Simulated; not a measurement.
HfNH₅O₂BrF: several calculations on one system

## 1. Relaxation

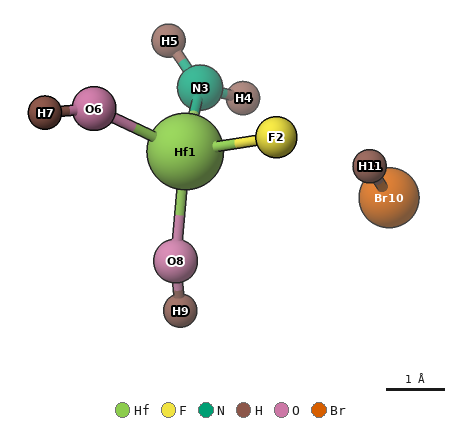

Starting structure of HfNH$_{5}$O$_{2}$BrF. The picture is a ball-and-stick view, seen from a free direction.

The run was meant to prepare an end point of a later path (reaction) calculation, from a guessed geometry; whether the relaxed structure still is that end point isn't judged here.

Computed with RKS PBE/def2-SVP.

Input file:
```yaml
crystal:
  periodic: [false, false, false]
  atoms:
    - { symbol: Hf, position_ang: [-0.146901, 0.043658, 0.02597] }
    - { symbol: F, position_ang: [-0.004944, 0.096718, 1.995222] }
    - { symbol: "N", position_ang: [1.734437, 0.053928, -0.77062] }
    - { symbol: H, position_ang: [2.413659, -0.707922, -0.636348] }
    - { symbol: H, position_ang: [2.173558, 0.786382, -1.341351] }
    - { symbol: O, position_ang: [-0.976419, 1.670618, -0.625632] }
    - { symbol: H, position_ang: [-1.709693, 2.175202, -1.003433] }
    - { symbol: O, position_ang: [-1.141125, -1.549129, -0.448663] }
    - { symbol: H, position_ang: [-1.345688, -2.456115, -0.710827] }
    - { symbol: Br, position_ang: [1.958671, -2.721177, 1.800213] }
    - { symbol: H, position_ang: [1.257545, -1.541563, 2.42657] }
basis:
  gaussian: { orbitals: def2-SVP }
hamiltonian:
  xc: pbe
relax:
  f_tol: 0.03
  max_steps: 50
```

Command:
```bash
dft run input.yaml --threads 4 --pin off --max-ram 5120MiB --backend cpu --events-out ev --progress --plain --runs-dir out
```

**What does the optimiser find from here?**

The largest move after the best rigid fit is that of Br10, 0.35 Å. Largest moves by element: Br 0.35 Å, F 0.20 Å, H 0.17 Å, O 0.09 Å, N 0.07 Å, Hf 0.03 Å. Some distances before and after: Hf1–H11 3.201 → 3.034 Å, Br10–H11 1.508 → 1.463 Å, Hf1–N3 2.043 → 2.035 Å, Hf1–F2 1.975 → 1.980 Å. Among the angles between lasting bonds that change: Hf1–O8–H9 161.3° → 158.6°. After 7 geometry steps the energy has fallen by 1.96 kcal/mol. The largest force component goes from 0.95 to 0.011 eV/Å. Cost: 23 s on 4 threads of Arm Neoverse V1, on a shared host, peak memory 0.22 GiB.

History of the run:

```
step  E − E(0), kcal/mol  largest force component, eV/Å
   0                0.00                         0.9504
   1               -1.38                         0.1937
   2               -1.72                         0.0728
   3               -1.87                         0.1412
   4               -1.92                         0.0488
   5               -1.95                         0.0577
   6               -1.96                         0.0592
   7               -1.96                         0.0107
```

Final geometry:

```xyz
11

Hf   -0.1449    0.0172    0.0132
F     0.0752   -0.0831    1.9780
N     1.7109    0.0154   -0.8212
H     2.3836   -0.7490   -0.6806
H     2.1440    0.7278   -1.4182
O    -0.9661    1.6845   -0.5339
H    -1.6958    2.2202   -0.8738
O    -1.1602   -1.5423   -0.5249
H    -1.3326   -2.4270   -0.8729
Br    2.0358   -2.5827    2.1089
H     1.1632   -1.4304    2.3364
```

After the run, drawn alike:

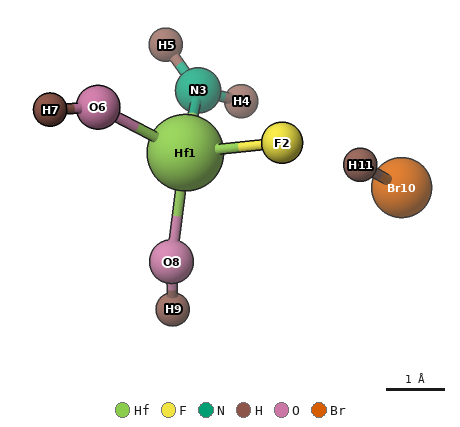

## 2. Relaxation

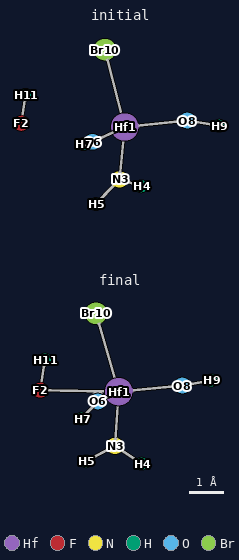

The structure of HfNH₅O₂BrF before (top) and after (bottom) a relaxation, at one scale.

Style: ball-and-stick. Shown from a free direction.

The run was meant to prepare an end point of a later path (reaction) calculation, from a guessed geometry; whether the relaxed structure still is that end point isn't judged here.

Theory: RKS PBE/def2-SVP. (no spin polarisation; force threshold 0.03 eV/Å; at most 50 steps)

Question: What changed between the two?

Answer: The largest moves after the best rigid fit, 0.58 Å, are those of F2 and H11. Largest moves by element: H 0.58 Å, F 0.58 Å, O 0.35 Å, Br 0.27 Å, Hf 0.19 Å, N 0.14 Å. Some distances before and after: Hf1–F2 3.175 → 2.416 Å, Hf1–H11 3.282 → 2.572 Å, Br10–H11 2.743 → 2.075 Å, F2–H11 0.932 → 0.988 Å. New bonds form, among them: Hf1–F2 (3.18 → 2.42 Å). Bond angles that change, for instance: Hf1–O6–H7 162.9° → 151.6°, N3–Hf1–O6 108.1° → 115.0°, N3–Hf1–O8 105.9° → 99.6°. Among other motions, groups turn about Hf1–N3 by about 40°. Over 16 accepted moves (20 points after the start) the energy falls by 35.6 kJ/mol. The largest force component goes from 0.62 to 0.017 eV/Å. The line search rejected the trial steps at points 8, 12, 15, 19 of the run, counted from 0.

Limits of the set-up: the start holds two separate molecules, 2.7 Å apart at their closest, whose relative position is a soft coordinate and is computed without a dispersion correction.

## 3. Path

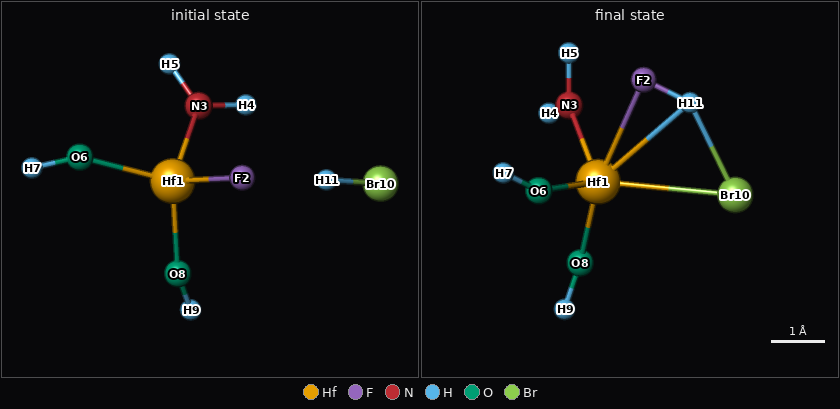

The two relaxed end points of a path for HfNH₅O₂BrF. Style: ball-and-stick. Shown at a tilt.

Method: RKS PBE/def2-SVP.

Run with 7 movable images; climbing image; force threshold 0.03 eV/Å; iteration limit 60.

Start:
```xyz
11

Hf   -0.1452    0.0167    0.0122
F     0.0712   -0.0832    1.9774
N     1.7123    0.0165   -0.8187
H     2.3853   -0.7474   -0.6766
H     2.1459    0.7291   -1.4149
O    -0.9667    1.6833   -0.5367
H    -1.6962    2.2184   -0.8781
O    -1.1580   -1.5437   -0.5277
H    -1.3290   -2.4285   -0.8760
Br    2.0337   -2.5811    2.1123
H     1.1597   -1.4295    2.3380
```

End:
```xyz
11

Hf    0.0483   -0.6167    0.0903
F     1.2519    0.6381    1.7675
N     1.7539   -0.1881   -0.9359
H     2.0239   -0.5788   -1.8449
H     2.4484    0.5141   -0.6566
O    -1.2356    0.8355    0.1913
H    -1.4721    1.7700    0.1092
O    -0.7186   -1.9262   -1.0933
H    -1.3904   -2.3972   -1.6037
Br    0.3415   -2.0530    2.3269
H     1.1619   -0.1471    2.3604
```

**What barrier does the band find between them, and by what path?**

Forward barrier 0.155 eV, backward barrier 0.201 eV, with image 3 at the top; the reaction energy is −0.047 eV. Forming: F2–H11 (1.77 → 1.22 at the top → 0.99 Å), Hf1–Br10 (3.99 → 2.99 at the top → 2.67 Å). The band converged in 35 iterations, with a climbing image at the top. At the top, the vibrational analysis gives one imaginary mode (129i cm⁻¹), as a transition state must have.

Energies of the converged images:

```csv
image,path (Å),E (eV)
0,0.00,0.000
1,0.51,0.016
2,1.03,0.083
3,1.54,0.155
4,2.16,0.103
5,2.77,0.066
6,3.38,0.021
7,4.00,-0.018
8,4.61,-0.047
```

The geometry at the top of the path:

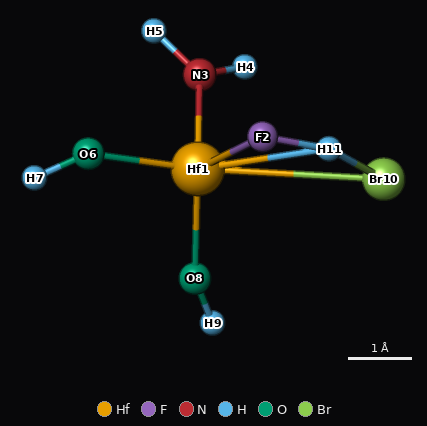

Cost: 9.4 min on 4 threads of Arm Neoverse V1 (shared host), peak memory 0.24 GiB.
